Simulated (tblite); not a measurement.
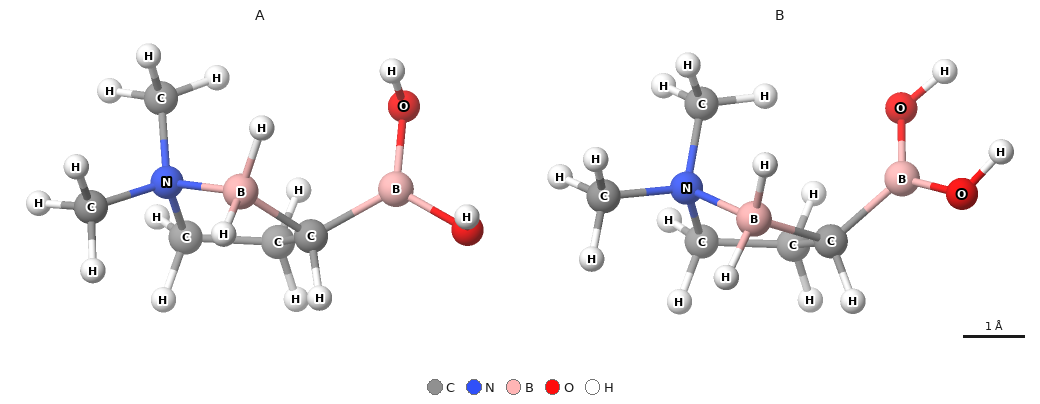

Two geometries of C$_{5}$H$_{15}$B$_{2}$NO$_{2}$, drawn at one scale. One is the start of a relaxation, the other its converged end. A ball-and-stick model, seen at a tilt.

These are results of GFN2-xTB geometry optimisation, gas phase in tblite 0.8.0, not measurements. 

Which geometry has the lower energy?

Answer. Structure B is the relaxed one. The energy falls by 150.8 kJ/mol in 117 geometry steps. The atom that moves furthest after the best rigid fit is an H atom (1.17 Å). Largest moves by element: H 1.17 Å, O 0.85 Å, B 0.50 Å, C 0.38 Å, N 0.11 Å. Some distances before and after: B–O 1.464 → 1.360 Å, B–N 1.566 → 1.642 Å, B–C 1.605 → 1.664 Å, H–O 0.998 → 0.959 Å. Among the angles between lasting bonds that change: B–O–H 105.0° → 116.9°, B–O–H 105.1° → 115.4°, N–B–C 106.6° → 100.3°. Groups turn about B–O by about 90°, B–O by about 85°, B–C by about 25°.

Cost: the GFN2-xTB geometry optimisation behind this (25 atoms in its input) took 3.5 s (wall time) on one thread of Intel Xeon at 2.5 GHz, with a peak memory of 0.18 GiB. The host was shared with other jobs.
